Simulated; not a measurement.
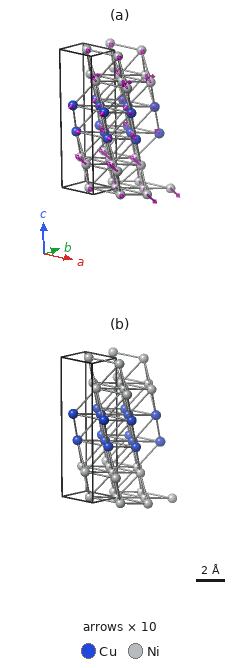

The structure of solid Cu₂Ni₃ (a generated structure, set up in P1) (coarse preliminary run) before (top) and after (bottom) a relaxation, at one scale. The purple arrows give the displacements (the part carried along by the change of the cell is left out), 10 times their true length.

A ball-and-stick model of the cell of the calculation, repeated 2 × 2 × 1 with one cell outlined, seen slightly off an axis.

Level of theory: DFT PBE, scalar-relativistic, plane waves, PAW. Settings: plane-wave cutoff 420 eV; k-point mesh 8 × 6 × 8; occupations gaussian; smearing width 0.2 eV; collinear spin; cell and atoms relaxed; force threshold 0.025 eV/Å; at most 60 steps.

### Describe what moved and what it gained.

The run was cut off at its time limit before the relaxation converged, so the last structure is only a point on the way. The atom that moves furthest relative to the cell is a Ni atom (0.13 Å along [2 3 −1]). Largest moves by element: Ni 0.13 Å, Cu 0.07 Å. The drawn cell changes as follows: a 2.584 → 2.517 Å (−2.6 %), b 4.278 → 4.364 Å (+2.0 %), c 10.307 → 10.429 Å (+1.2 %), α 92.4° → 94.0°, β 98.7° → 96.9°, γ 91.3° → 90.0°; the volume changes by +0.8 %. Near-neighbour distances that change, for instance: Ni–Ni 2.307 → 2.485 Å, Cu–Ni 2.698 → 2.536 Å, Ni–Ni 2.363 → 2.517 Å, Ni–Ni 2.635 → 2.487 Å. Within 0.06 Å the space group is P1 at the start and R-3m at the end; at a tighter tolerance small leftover displacements or strains of the cell lower it. The energy falls by 41.7 meV per atom in 2 geometry steps. Largest force component: 1.1 eV/Å at the start, 0.025 eV/Å at the end. Pressure: 2.35 GPa at the start and −1.03 GPa at the end. The run took 8.9 min on 4 threads of Intel(R) Xeon(R) 6975P-C (Granite Rapids) (shared host), peak memory 3.3 GiB.
